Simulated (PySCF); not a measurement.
## CH7NSi: reaction-energy calculation

CH7NSi, SMILES C[SiH2]N, computed with MP2/def2-TZVPD reaction energy of separated species, gas phase (PySCF 2.14.0).

The geometry comes from this level: PBE0-D3(BJ)/def2-SVPD.

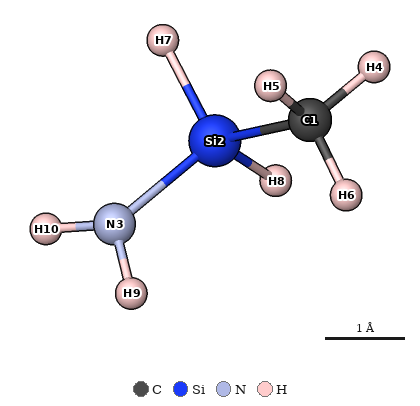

Fig. 1: The structure as given in the input (ball-and-stick view, seen at a tilt; atoms are numbered from 1 in the order of the input).

### Key numbers

- outcome: converged
- hardware: 1 CPU thread, shared host
- wall time: 4.5 s
- peak memory: 0.44 GiB

### The input
```
{"job": {"kind": "react", "xc": "MP2", "basis": "def2-TZVPD"}, "charge": 0, "multiplicity": 1}
-1 H6N2Si charge 0 multiplicity 1
N      1.366960    -0.510850     0.172190
Si     0.042200     0.478510    -0.327610
N     -1.416240    -0.162870     0.342800
H      1.546610    -0.733490     1.141150
H      2.178220    -0.646060    -0.413320
H      0.155260     0.478480    -1.821020
H      0.041340     1.898800     0.147940
H     -1.724240    -1.110210     0.172690
H     -2.173510     0.444100     0.622460

-1 CH4 charge 0 multiplicity 1
C     -0.002120     0.000630     0.001630
H     -0.170540     0.047560     1.084600
H      0.029880     1.017810    -0.407860
H      0.950910    -0.504350    -0.198680
H     -0.818740    -0.558510    -0.471520

+1 CH7NSi charge 0 multiplicity 1
C      1.350540    -0.391910     0.016640
Si    -0.199300     0.658330     0.063300
N     -1.593380    -0.383090     0.045890
H      2.249940     0.241670     0.035560
H      1.390570    -1.079520     0.873440
H      1.388840    -0.990480    -0.906540
H     -0.291110     1.460640     1.321060
H     -0.135060     1.630070    -1.081420
H     -1.683290    -1.115430    -0.645790
H     -2.501110    -0.035650     0.322540

+1 H3N charge 0 multiplicity 1
N      0.001980     0.002390     0.284530
H      0.939820    -0.120320    -0.085970
H     -0.568410    -0.749650    -0.090910
H     -0.359270     0.871180    -0.098300
```

The first line tells a small driver script what to run in PySCF; the rest is the geometry in Å.

Command:
```bash
OMP_NUM_THREADS=1 python <driver script> task.json out
```

### Output
```
species 1 (H6N2Si)
final grid: 66144 points
cycle   1  E = -401.4080812963  dE =  2.134e-02  |g| = 3.529e-01  |ddm| = 2.017e+00
cycle   2  E = -401.4420575843  dE = -3.398e-02  |g| = 1.285e-01  |ddm| = 3.429e-01
cycle   3  E = -401.4460286694  dE = -3.971e-03  |g| = 4.929e-02  |ddm| = 1.144e-01
cycle   4  E = -401.4467052158  dE = -6.765e-04  |g| = 6.349e-03  |ddm| = 5.362e-02
cycle   5  E = -401.4467225563  dE = -1.734e-05  |g| = 1.361e-03  |ddm| = 1.302e-02
cycle   6  E = -401.4467237190  dE = -1.163e-06  |g| = 3.389e-04  |ddm| = 3.699e-03
cycle   7  E = -401.4467238009  dE = -8.193e-08  |g| = 7.041e-05  |ddm| = 9.536e-04
cycle   8  E = -401.4467238049  dE = -4.030e-09  |g| = 1.931e-05  |ddm| = 1.927e-04
cycle   9  E = -401.4467238052  dE = -2.456e-10  |g| = 5.767e-06  |ddm| = 4.281e-05
converged SCF energy = -401.4467238052

species 2 (CH4)
final grid: 32696 points
cycle   1  E = -40.2047132424  dE = -1.974e-01  |g| = 1.529e-01  |ddm| = 1.221e+00
cycle   2  E = -40.2121418649  dE = -7.429e-03  |g| = 3.682e-02  |ddm| = 2.041e-01
cycle   3  E = -40.2127048241  dE = -5.630e-04  |g| = 6.405e-03  |ddm| = 3.827e-02
cycle   4  E = -40.2127179252  dE = -1.310e-05  |g| = 1.642e-03  |ddm| = 1.100e-02
cycle   5  E = -40.2127194511  dE = -1.526e-06  |g| = 2.165e-04  |ddm| = 6.917e-03
cycle   6  E = -40.2127194843  dE = -3.320e-08  |g| = 2.839e-05  |ddm| = 1.798e-03
cycle   7  E = -40.2127194847  dE = -4.268e-10  |g| = 1.324e-06  |ddm| = 7.251e-05
converged SCF energy = -40.2127194847

species 3 (CH7NSi)
final grid: 71736 points
cycle   1  E = -385.3752286253  dE = -2.178e-02  |g| = 3.213e-01  |ddm| = 2.161e+00
cycle   2  E = -385.4078519155  dE = -3.262e-02  |g| = 1.091e-01  |ddm| = 4.623e-01
cycle   3  E = -385.4110696654  dE = -3.218e-03  |g| = 4.922e-02  |ddm| = 1.198e-01
cycle   4  E = -385.4117280198  dE = -6.584e-04  |g| = 6.444e-03  |ddm| = 5.159e-02
cycle   5  E = -385.4117464123  dE = -1.839e-05  |g| = 1.490e-03  |ddm| = 1.291e-02
cycle   6  E = -385.4117478927  dE = -1.480e-06  |g| = 3.623e-04  |ddm| = 4.983e-03
cycle   7  E = -385.4117479941  dE = -1.013e-07  |g| = 8.144e-05  |ddm| = 1.342e-03
cycle   8  E = -385.4117479990  dE = -4.960e-09  |g| = 2.126e-05  |ddm| = 2.477e-04
cycle   9  E = -385.4117479993  dE = -2.962e-10  |g| = 6.522e-06  |ddm| = 5.977e-05
converged SCF energy = -385.4117479993

species 4 (H3N)
final grid: 27112 points
cycle   1  E = -56.2058944568  dE = -1.621e-01  |g| = 2.298e-01  |ddm| = 1.073e+00
cycle   2  E = -56.2178843119  dE = -1.199e-02  |g| = 7.796e-02  |ddm| = 1.404e-01
cycle   3  E = -56.2190895711  dE = -1.205e-03  |g| = 2.444e-02  |ddm| = 4.020e-02
cycle   4  E = -56.2192488929  dE = -1.593e-04  |g| = 5.225e-03  |ddm| = 1.749e-02
cycle   5  E = -56.2192630220  dE = -1.413e-05  |g| = 1.112e-03  |ddm| = 7.204e-03
cycle   6  E = -56.2192642412  dE = -1.219e-06  |g| = 2.934e-04  |ddm| = 3.286e-03
cycle   7  E = -56.2192643359  dE = -9.466e-08  |g| = 4.961e-05  |ddm| = 9.840e-04
cycle   8  E = -56.2192643379  dE = -2.082e-09  |g| = 4.563e-06  |ddm| = 1.082e-04
cycle   9  E = -56.2192643380  dE = -1.346e-11  |g| = 5.841e-07  |ddm| = 2.273e-05
converged SCF energy = -56.2192643380

Reaction energy = 16.476 kcal/mol
```

Hardware: one thread of Arm Neoverse V2. The machine was shared with other jobs.
